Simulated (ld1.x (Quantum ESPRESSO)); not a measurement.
**Pseudopotential generation for zinc: TM, LDA (PW92)**

Task: generate the file, and judge it by its errors in other configurations, its logarithmic derivatives, its ghosts and its cutoff.

The numbers are computed with ld1.x (Quantum ESPRESSO) 7.5 (LDA (PW92), scalar-relativistic, spin-unpolarised reference atom).

**1. The design**

Typed settings, in words:

```json
{
 "element": "zinc (Zn, Z = 30)",
 "type": "norm-conserving Troullier–Martins (Kleinman–Bylander form)",
 "frozen core": "[Ne]",
 "valence charge": "20",
 "reference configuration": "3s2 3p6 3d10 4s2 4p0",
 "partial waves": "3p (bound): rc 0.70 bohr; 3d (bound): rc 1.30 bohr; 3s (bound): rc 0.80 bohr",
 "occupied shells without a wave": "4s",
 "local potential": "the s channel",
 "core correction": "not asked for"
}
```

The nodes and maxima of the atom's own shells, from an earlier all-electron run, set the scale for the radii.

All-electron outer shells of the reference configuration (LDA (PW92), scalar-relativistic, ld1.x):

| shell | level (eV) | outermost node (bohr) | outermost maximum (bohr) |
| --- | --- | --- | --- |
| 2s | -1156.17 | 0.07 | 0.19 |
| 2p | -1003.45 | – | 0.15 |
| 3s | -128.63 | 0.28 | 0.59 |
| 3p | -83.26 | 0.25 | 0.59 |
| 3d | -10.42 | – | 0.56 |
| 4s | -6.22 | 0.85 | 2.09 |
| 4p | -1.23 | 0.92 | 3.04 |

**2. The generation run**

Zn.in reads:

```
 &input
   title='Zn', zed=30., rel=1, dft='PW', iswitch=3,
   config='[Ar] 3d10 4s2 4p0',
   nld=3, rlderiv=1.40, eminld=-11.0, emaxld=5.0, deld=0.04
 /
 &inputp
   pseudotype=2, tm=.true., lloc=0,
   nlcc=.false.,
   file_pseudopw='Zn.UPF', file_wfcaegen='ae.wfc', file_wfcncgen='nc.wfc', file_beta='beta', file_chi='chi'
 /
3
3P  2  1   6.00   0.00  0.70  0.70  0.0
3D  3  2  10.00   0.00  1.30  1.30  0.0
3S  1  0   2.00   0.00  0.80  0.80  0.0
 &test
   configts(1)='3s2 3p6 3d10 4s2 4p0'
 /
```

Command:

```bash
ld1.x < Zn.in > Zn.out
```

Output in Zn.out (without the banner and most projector matrices):

```text
     Program LD1 v.7.5
     --------------------------- All-electron run ----------------------------

     Zn
     scalar relativistic calculation

     atomic number is 30.00
     dft =PW   lsd =0 sic =0 latt =0  beta=0.20 tr2=1.0E-14
     Exchange-correlation= PW
                           (   1   4   0   0   0   0   0)
     mesh =1201 r(mesh) =  99.36527 a.u. xmin = -7.00 dx = 0.01250
     1 Ry =  13.60569312 eV, c = 137.03599908

     n l     nl                  e(Ry)          e(Ha)          e(eV)
     1 0     1S 1( 2.00)      -698.7668      -349.3834     -9507.2061
     2 0     2S 1( 2.00)       -84.9771       -42.4885     -1156.1722
     2 1     2P 1( 6.00)       -73.7524       -36.8762     -1003.4524
     3 0     3S 1( 2.00)        -9.4539        -4.7270      -128.6270
     3 1     3P 1( 6.00)        -6.1197        -3.0599       -83.2634
     3 2     3D 1(10.00)        -0.7662        -0.3831       -10.4246
     4 0     4S 1( 2.00)        -0.4571        -0.2286        -6.2195
     4 1     4P 1( 0.00)        -0.0904        -0.0452        -1.2296

     final scf error:  5.8E-15 reached in  34 iterations

     Etot =   -3586.640087 Ry,   -1793.320044 Ha,  -48798.724372 eV

     Ekin =    3642.273398 Ry,    1821.136699 Ha,   49555.654122 eV
     Encl =   -8648.411760 Ry,   -4324.205880 Ha, -117667.636403 eV
     Eh   =    1557.030336 Ry,     778.515168 Ha,   21184.476938 eV
     Exc  =    -137.532062 Ry,     -68.766031 Ha,   -1871.219029 eV

     normalization and overlap integrals

     s(1S/1S) =  1.000000  <r> =   0.0504  <r2> =    0.0034  r(max) =   0.0329
     s(2S/2S) =  1.000000  <r> =   0.2266  <r2> =    0.0606  r(max) =   0.1894
     s(2P/2P) =  1.000000  <r> =   0.1985  <r2> =    0.0483  r(max) =   0.1513
     s(3S/3S) =  1.000000  <r> =   0.6823  <r2> =    0.5385  r(max) =   0.5908
     s(3P/3P) =  1.000000  <r> =   0.7141  <r2> =    0.6034  r(max) =   0.5908
     s(3D/3D) =  1.000000  <r> =   0.9119  <r2> =    1.1331  r(max) =   0.5620
     s(4S/4S) =  1.000000  <r> =   2.6304  <r2> =    8.1232  r(max) =   2.0882
     s(4P/4P) =  1.000000  <r> =   4.1512  <r2> =   21.1518  r(max) =   3.0383

     ------------------------ End of All-electron run ------------------------

     --------------------- Generating NC pseudopotential ---------------------

      Generating local pot.: lloc=0, matching radius rcloc =   0.8000

      Wfc   3P  rcut= 0.704  Using Troullier-Martins method

      Wfc   3D  rcut= 1.315  Using Troullier-Martins method

     ------------------- End of pseudopotential generation -------------------

     [... the all-electron block is printed once more ...]


     Computing logarithmic derivative in   1.40857
     Computing logarithmic derivative in   1.40857
     Computing the partial wave expansion
       no projector for channel:   0
     R is outside the sphere for l=    1 j= 0.00
     R is outside the sphere for l=    2 j= 0.00

     ---------------------- Testing the pseudopotential ----------------------

     Zn
     scalar relativistic calculation

     atomic number is 30.00   valence charge is 20.00
     dft =PW   lsd =0 sic =0 latt =0  beta=0.20 tr2=1.0E-14
     mesh =1201 r(mesh) =  99.36527 xmin = -7.00 dx = 0.01250

     n l     nl             e AE (Ry)        e PS (Ry)    De AE-PS (Ry)
     1 0     3S   1( 2.00)       -9.45391       -9.45409        0.00018
     2 1     3P   1( 6.00)       -6.11975       -6.12001        0.00026
     3 2     3D   1(10.00)       -0.76619       -0.76620        0.00001
     2 0     4S   1( 2.00)       -0.45713       -0.46805        0.01092  !
     3 1     4P   1( 0.00)       -0.09037       -0.09132        0.00095

     eps = 8.4E-15  iter = 19

     Etot =   -3586.640087 Ry,   -1793.320044 Ha,  -48798.724372 eV
     Etotps =  -443.795329 Ry,    -221.897665 Ha,   -6038.143059 eV

     Ekin =     244.140879 Ry,     122.070439 Ha,    3321.705874 eV
     Encl =    -962.337981 Ry,    -481.168991 Ha,  -13093.275255 eV
     Ehrt =     392.308298 Ry,     196.154149 Ha,    5337.626307 eV
     Ecxc =     -40.164945 Ry,     -20.082473 Ha,    -546.471916 eV
     Epseu=     -77.741579 Ry,     -38.870790 Ha,   -1057.728068 eV

     ---------------------- End of pseudopotential test ----------------------
```

Wall time 3.1 s (1 thread of Neoverse-V1, shared host). (Generation and the later configuration tests together.)

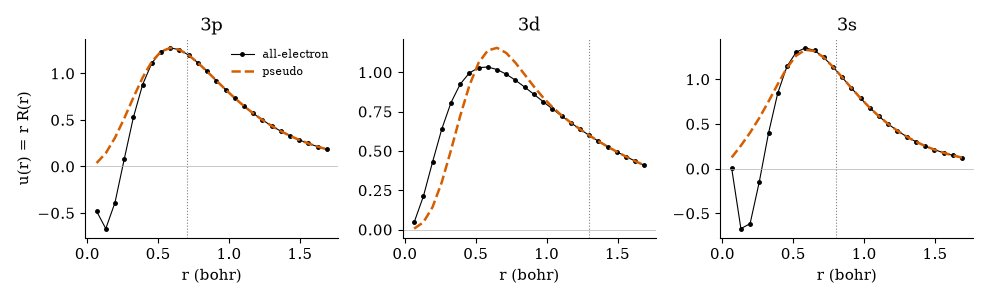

All-electron and pseudo partial waves (3p, 3d, 3s), with the matching radii dotted. The curves join 26 sampled radii, too few to resolve the innermost nodes.

**3. Transferability test**

Zn.test.in reads:

```
 &input
   title='Zn', zed=30., rel=1, dft='PW', iswitch=2,
   config='[Ar] 3d10 4s2 4p0'
 /
 &test
   file_pseudo='Zn.UPF', nconf=10,
   configts(1)='3s2 3p6 3d10 4s2 4p0',
   configts(2)='3s2 3p6 3d10 4s1 4p0',
   configts(3)='3s2 3p6 3d10 4s0 4p0',
   configts(4)='3s2 3p6 3d9 4s0 4p0',
   configts(5)='3s2 3p6 3d10 4s0 4p1',
   configts(6)='3s2 3p6 3d10 4s1.5 4p0',
   configts(7)='3s2 3p6 3d8 4s0 4p0',
   configts(8)='3s2 3p6 3d10 4s1 4p1',
   configts(9)='3s2 3p6 3d10 4s1 4p0', lsdts(9)=1,
   configts(10)='3s2 3p6 3d9 4s0 4p0', lsdts(10)=1
 /
```

Command:

```bash
ld1.x < Zn.test.in > Zn.test.out
```

Zn.test.out, the pseudopotential blocks:

```text
     ---------------------- Testing the pseudopotential ----------------------

     Zn
     scalar relativistic calculation

     atomic number is 30.00   valence charge is 20.00
     dft =PW   lsd =0 sic =0 latt =0  beta=0.20 tr2=1.0E-14
     mesh =1201 r(mesh) =  99.36527 xmin = -7.00 dx = 0.01250

     n l     nl             e AE (Ry)        e PS (Ry)    De AE-PS (Ry)
     1 0     3S   1( 2.00)       -9.45391       -9.45409        0.00018
     2 1     3P   1( 6.00)       -6.11975       -6.12001        0.00026
     3 2     3D   1(10.00)       -0.76619       -0.76620        0.00001
     2 0     4S   1( 2.00)       -0.45713       -0.46805        0.01092  !
     3 1     4P   1( 0.00)       -0.09037       -0.09132        0.00095

     eps = 9.9E-15  iter = 18

     Etot =   -3586.640087 Ry,   -1793.320044 Ha,  -48798.724372 eV
     Etotps =  -443.795331 Ry,    -221.897666 Ha,   -6038.143087 eV

     Ekin =     244.140876 Ry,     122.070438 Ha,    3321.705837 eV
     Encl =    -962.337981 Ry,    -481.168991 Ha,  -13093.275254 eV
     Ehrt =     392.308298 Ry,     196.154149 Ha,    5337.626309 eV
     Ecxc =     -40.164945 Ry,     -20.082473 Ha,    -546.471916 eV
     Epseu=     -77.741579 Ry,     -38.870789 Ha,   -1057.728063 eV

     ---------------------- End of pseudopotential test ----------------------

     ---------------------- Testing the pseudopotential ----------------------

     Zn
     [...]
     n l     nl             e AE (Ry)        e PS (Ry)    De AE-PS (Ry)
     1 0     3S   1( 2.00)      -10.17069      -10.17826        0.00757  !
     2 1     3P   1( 6.00)       -6.83736       -6.84490        0.00754  !
     3 2     3D   1(10.00)       -1.47890       -1.48701        0.00811  !
     2 0     4S   1( 1.00)       -1.05408       -1.07197        0.01788  !
     3 1     4P   1( 0.00)       -0.58749       -0.59218        0.00468

     eps = 5.3E-15  iter = 14

     Etot =   -3585.891572 Ry,   -1792.945786 Ha,  -48788.540306 eV
     Etotps =  -443.032377 Ry,    -221.516189 Ha,   -6027.762565 eV
     dEtot_ae =       0.748515 Ry
     dEtot_ps =       0.762954 Ry,   Delta E=      -0.014439 Ry

     [...]
     ---------------------- End of pseudopotential test ----------------------

     ---------------------- Testing the pseudopotential ----------------------

     Zn
     [...]
     n l     nl             e AE (Ry)        e PS (Ry)    De AE-PS (Ry)
     1 0     3S   1( 2.00)      -10.99570      -11.01232        0.01662  !
     2 1     3P   1( 6.00)       -7.66308       -7.67944        0.01635  !
     3 2     3D   1(10.00)       -2.29510       -2.31299        0.01790  !
     2 0     4S   1( 0.00)       -1.70795       -1.73404        0.02609  !
     3 1     4P   1( 0.00)       -1.15337       -1.16309        0.00972  !

     eps = 5.9E-15  iter = 19

     Etot =   -3584.512505 Ry,   -1792.256252 Ha,  -48769.777135 eV
     Etotps =  -441.631393 Ry,    -220.815697 Ha,   -6008.701209 eV
     dEtot_ae =       2.127583 Ry
     dEtot_ps =       2.163938 Ry,   Delta E=      -0.036355 Ry

     [...]
     ---------------------- End of pseudopotential test ----------------------

     ---------------------- Testing the pseudopotential ----------------------

     Zn
     [...]
     n l     nl             e AE (Ry)        e PS (Ry)    De AE-PS (Ry)
     1 0     3S   1( 2.00)      -12.53404      -12.56113        0.02710  !
     2 1     3P   1( 6.00)       -9.18663       -9.21328        0.02664  !
     3 2     3D   1( 9.00)       -3.75365       -3.77336        0.01971  !
     2 0     4S   1( 0.00)       -2.62172       -2.66095        0.03924  !
     3 1     4P   1( 0.00)       -1.95525       -1.97120        0.01595  !

     eps = 7.9E-16  iter = 12

     Etot =   -3581.506690 Ry,   -1790.753345 Ha,  -48728.880937 eV
     Etotps =  -438.605901 Ry,    -219.302951 Ha,   -5967.537294 eV
     dEtot_ae =       5.133398 Ry
     dEtot_ps =       5.189430 Ry,   Delta E=      -0.056032 Ry

     [...]
     ---------------------- End of pseudopotential test ----------------------

     ---------------------- Testing the pseudopotential ----------------------

     Zn
     [...]
     n l     nl             e AE (Ry)        e PS (Ry)    De AE-PS (Ry)
     1 0     3S   1( 2.00)      -10.30475      -10.31752        0.01278  !
     2 1     3P   1( 6.00)       -6.97147       -6.98414        0.01267  !
     3 2     3D   1(10.00)       -1.60866       -1.62205        0.01339  !
     2 0     4S   1( 0.00)       -1.13663       -1.15744        0.02081  !
     3 1     4P   1( 1.00)       -0.65773       -0.66442        0.00669  !

     eps = 2.9E-15  iter = 15

     Etot =   -3585.419453 Ry,   -1792.709726 Ha,  -48782.116793 eV
     Etotps =  -442.546597 Ry,    -221.273298 Ha,   -6021.153190 eV
     dEtot_ae =       1.220635 Ry
     dEtot_ps =       1.248734 Ry,   Delta E=      -0.028100 Ry

     [...]
     ---------------------- End of pseudopotential test ----------------------

     ---------------------- Testing the pseudopotential ----------------------

     Zn
     [...]
     n l     nl             e AE (Ry)        e PS (Ry)    De AE-PS (Ry)
     1 0     3S   1( 2.00)       -9.79649       -9.80023        0.00374
     2 1     3P   1( 6.00)       -6.46274       -6.46652        0.00378
     3 2     3D   1(10.00)       -1.10725       -1.11117        0.00392
     2 0     4S   1( 1.50)       -0.74510       -0.75944        0.01434  !
     3 1     4P   1( 0.00)       -0.32476       -0.32746        0.00270

     eps = 8.0E-15  iter = 14

     Etot =   -3586.340570 Ry,   -1793.170285 Ha,  -48794.649228 eV
     Etotps =  -443.489464 Ry,    -221.744732 Ha,   -6033.981554 eV
     dEtot_ae =       0.299518 Ry
     dEtot_ps =       0.305867 Ry,   Delta E=      -0.006349 Ry

     [...]
     ---------------------- End of pseudopotential test ----------------------

     ---------------------- Testing the pseudopotential ----------------------

     Zn
     [...]
     n l     nl             e AE (Ry)        e PS (Ry)    De AE-PS (Ry)
     1 0     3S   1( 2.00)      -14.27301      -14.30688        0.03387  !
     2 1     3P   1( 6.00)      -10.90717      -10.94035        0.03318  !
     3 2     3D   1( 8.00)       -5.41533       -5.42591        0.01058  !
     2 0     4S   1( 0.00)       -3.64154       -3.69796        0.05642  !
     3 1     4P   1( 0.00)       -2.87509       -2.89924        0.02415  !

     eps = 6.0E-15  iter = 11

     Etot =   -3576.938342 Ry,   -1788.469171 Ha,  -48666.725407 eV
     Etotps =  -434.020760 Ry,    -217.010380 Ha,   -5905.153265 eV
     dEtot_ae =       9.701745 Ry
     dEtot_ps =       9.774572 Ry,   Delta E=      -0.072827 Ry

     [...]
     ---------------------- End of pseudopotential test ----------------------

     ---------------------- Testing the pseudopotential ----------------------

     Zn
     [...]
     n l     nl             e AE (Ry)        e PS (Ry)    De AE-PS (Ry)
     1 0     3S   1( 2.00)       -9.61688       -9.62168        0.00480
     2 1     3P   1( 6.00)       -6.28304       -6.28786        0.00482
     3 2     3D   1(10.00)       -0.92595       -0.93086        0.00492
     2 0     4S   1( 1.00)       -0.56160       -0.57565        0.01405  !
     3 1     4P   1( 1.00)       -0.16565       -0.16832        0.00267

     eps = 6.3E-15  iter = 20

     Etot =   -3586.259154 Ry,   -1793.129577 Ha,  -48793.541509 eV
     Etotps =  -443.403712 Ry,    -221.701856 Ha,   -6032.814840 eV
     dEtot_ae =       0.380933 Ry
     dEtot_ps =       0.391619 Ry,   Delta E=      -0.010686 Ry

     [...]
     ---------------------- End of pseudopotential test ----------------------

     ---------------------- Testing the pseudopotential ----------------------

     Zn
     [...]
     n l     nl             e AE (Ry)        e PS (Ry)    De AE-PS (Ry)
     1 0     3S   1( 1.00)      -10.16751      -10.17562        0.00810  !
     2 1     3P   1( 3.00)       -6.83497       -6.84299        0.00802  !
     3 2     3D   1( 5.00)       -1.48199       -1.49045        0.00846  !
     2 0     4S   1( 1.00)       -1.08654       -1.10447        0.01793  !
     3 1     4P   1( 0.00)       -0.61514       -0.61984        0.00470
     1 0     3S   2( 1.00)      -10.16550      -10.17260        0.00710  !
     2 1     3P   2( 3.00)       -6.83144       -6.83858        0.00714  !
     3 2     3D   2( 5.00)       -1.46724       -1.47519        0.00795  !
     2 0     4S   2( 0.00)       -1.00705       -1.02513        0.01808  !
     3 1     4P   2( 0.00)       -0.54592       -0.55081        0.00489

     eps = 6.1E-15  iter = 15

     Etot =   -3585.911117 Ry,   -1792.955558 Ha,  -48788.806221 eV
     Etotps =  -443.051895 Ry,    -221.525947 Ha,   -6028.028119 eV
     dEtot_ae =       0.728971 Ry
     dEtot_ps =       0.743436 Ry,   Delta E=      -0.014466 Ry

     [...]
     ---------------------- End of pseudopotential test ----------------------

     ---------------------- Testing the pseudopotential ----------------------

     Zn
     [...]
     n l     nl             e AE (Ry)        e PS (Ry)    De AE-PS (Ry)
     1 0     3S   1( 1.00)      -12.57649      -12.60860        0.03211  !
     2 1     3P   1( 3.00)       -9.22809       -9.25979        0.03170  !
     3 2     3D   1( 5.00)       -3.79293       -3.81549        0.02256  !
     2 0     4S   1( 0.00)       -2.63273       -2.67239        0.03966  !
     3 1     4P   1( 0.00)       -1.96331       -1.97950        0.01619  !
     1 0     3S   2( 1.00)      -12.48731      -12.50895        0.02164  !
     2 1     3P   2( 3.00)       -9.14103       -9.16220        0.02116  !
     3 2     3D   2( 4.00)       -3.71063       -3.72729        0.01666  !
     2 0     4S   2( 0.00)       -2.60970       -2.64843        0.03873  !
     3 1     4P   2( 0.00)       -1.94644       -1.96210        0.01567  !

     eps = 2.6E-16  iter = 15

     Etot =   -3581.527261 Ry,   -1790.763630 Ha,  -48729.160821 eV
     Etotps =  -438.627946 Ry,    -219.313973 Ha,   -5967.837226 eV
     dEtot_ae =       5.112827 Ry
     dEtot_ps =       5.167385 Ry,   Delta E=      -0.054559 Ry

     [...]
     ---------------------- End of pseudopotential test ----------------------
```

Excitation and ionisation energies from 3s2 3p6 3d10 4s2 4p0, with the error of the potential. Spin-polarised rows fill open shells by Hund's rule and count from the unpolarised reference. The frozen-core shift comes from a second all-electron run, not shown, with the core orbitals held at their reference shape; it is that run's ΔE less the relaxed one.

| valence configuration | charge | ΔE all-electron (eV) | error AE − PS (meV) | frozen-core shift (meV) |
| --- | --- | --- | --- | --- |
| 3s2 3p6 3d10 4s1 4p0 | +1 | 10.184 | -196 | +1.3 |
| 3s2 3p6 3d10 4s0 4p0 | +2 | 28.947 | -495 | +3.5 |
| 3s2 3p6 3d9 4s0 4p0 | +3 | 69.843 | -762 | -0.1 |
| 3s2 3p6 3d10 4s0 4p1 | +1 | 16.608 | -382 | +2.0 |
| 3s2 3p6 3d10 4s1.5 4p0 | +0.5 | 4.075 | -86 | +0.6 |
| 3s2 3p6 3d8 4s0 4p0 | +4 | 131.999 | -991 | -4.4 |
| 3s2 3p6 3d10 4s1 4p1 | 0 | 5.183 | -145 | +0.7 |
| 3s2 3p6 3d10 4s1 4p0 (spin-polarised) | +1 | 9.918 | -197 | n/a |
| 3s2 3p6 3d9 4s0 4p0 (spin-polarised) | +3 | 69.564 | -742 | +0.4 |

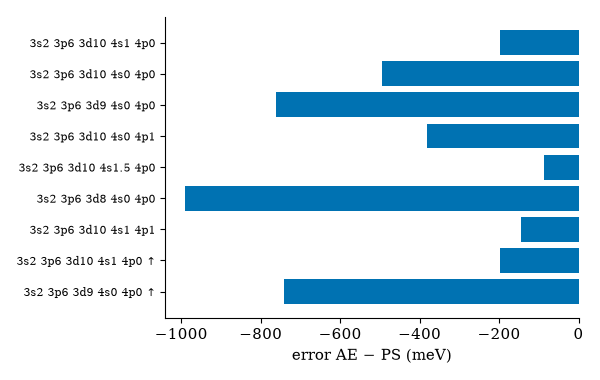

Error of the potential in each test configuration; ↑ marks spin-polarised tests.

**4. Scattering by logarithmic derivatives**

Taken from the files of the generation run. The phase is arctan(r·u′/u) with u = r·R, unwrapped, with energies in Ry. A pole is an energy at which the radial function vanishes at the test radius. The pseudo phase is shifted by a multiple of π to meet the all-electron one at the reference energy. Levels narrower than the energy grid can be missing from the poles. The last column is the largest difference on the grid between −1 and +1 Ry.

```tsv
channel	radius (bohr)	reference (Ry)	poles AE	poles PS	window around the reference with phases within 0.05 rad (Ry)	largest difference near zero (rad)
s	1.41	-9.45	-9.03	-9.03	below 0.9	0.053
p	1.41	-6.12	-5.52	-5.52	below 3.7	0.007
d	1.41	-0.77	0.32	0.34	below 4.5	0.006
```

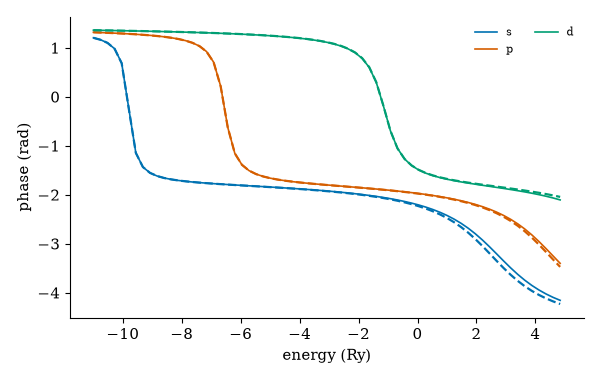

All-electron (solid) and pseudo (dashed) phases against energy.

**5. Plane-wave convergence, by spherical Bessel functions**

This step uses the generator's waves and projectors in a separate script. Basis: spherical Bessel functions vanishing at 20 bohr, q² up to the cutoff; potential fixed at the reference.

All-electron valence levels (Ry): 3p -6.1197, 4p -0.0904, 3d -0.7662, 3s -9.4539, 4s -0.4571. The lowest levels of each channel (Ry) by cutoff; the last column sums, over occupied levels, occupation times the distance from the level at 400 Ry. A positive value at high cutoff is not a bound level.

| cutoff (Ry) | p #1 | p #2 | d #1 | s #1 | s #2 | f #1 | Σ f·Δε (mRy) |
| --- | --- | --- | --- | --- | --- | --- | --- |
| 8 | -1.3333 | 0.0073 | 0.0678 | -7.2132 | -0.2824 | 0.1156 | 41912.1 |
| 25 | -4.3996 | -0.0487 | 0.0674 | -8.7014 | -0.4262 | 0.1156 | 20246.5 |
| 50 | -5.8844 | -0.0832 | 0.0651 | -8.9940 | -0.4377 | 0.1156 | 10705.6 |
| 100 | -6.0966 | -0.0906 | -0.6674 | -9.4136 | -0.4651 | 0.1156 | 1213.4 |
| 180 | -6.1162 | -0.0911 | -0.7657 | -9.4369 | -0.4670 | 0.1156 | 62.4 |
| 260 | -6.1195 | -0.0913 | -0.7661 | -9.4527 | -0.4679 | 0.1156 | 6.3 |
| 400 | -6.1199 | -0.0913 | -0.7662 | -9.4538 | -0.4680 | 0.1156 | 0.0 |

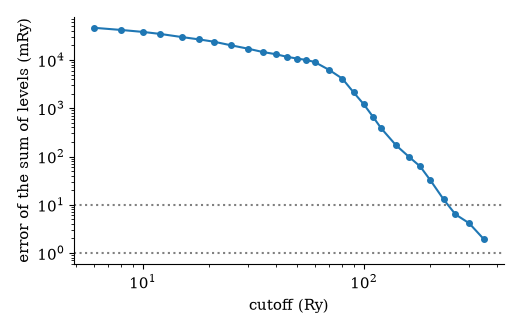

Occupation-weighted error of the valence levels against the cutoff; the dotted lines mark 10 and 1 mRy.

The sum stays within 10 mRy from 260 Ry and within 1 mRy only somewhere over 300 Ry. The sum leaves out empty levels, which can need more. Ghost test: no level below the all-electron spectrum of its channel (p, d, s, f tested).

**6. Outcome**

| quantity | value |
| --- | --- |
| cutoffs for 10 and 1 mRy, occupied levels | 260 Ry and over 300 Ry |
| bound ghosts | none found |
| largest miss of a reference level | 149 meV (4s) |
| largest test error (AE − PS), unpolarised tests | -991 meV, for 3s2 3p6 3d8 4s0 4p0 |
| largest phase difference near zero energy, channels read | 0.053 rad |

What this shows: Already in the reference configuration the 4s level is off by 149 meV; it has no partial wave or projector of its own. By total energies transferability is poor: the largest error is 991 meV on 132.0 eV, for 3s2 3p6 3d8 4s0 4p0. That test lies far up in energy; among those under 40 eV, nearer to bonding, the largest error is 495 meV. Freezing the core alone would shift it much less, so the error comes from the pseudisation. The potential is very hard: the looser tolerance needs 260 Ry. The tighter tolerance needs over 300 Ry, and converged work needs a cutoff nearer that. The slowest occupied level is 3s: taken alone it needs 300 Ry to come within 1 mRy, against 230 Ry for 3p. The Bessel-basis test finds no level below the valence levels. Of the channels read, s scatters worst near zero energy, by up to 0.05 rad. These are tests on the free atom; a crystal test is still owed.
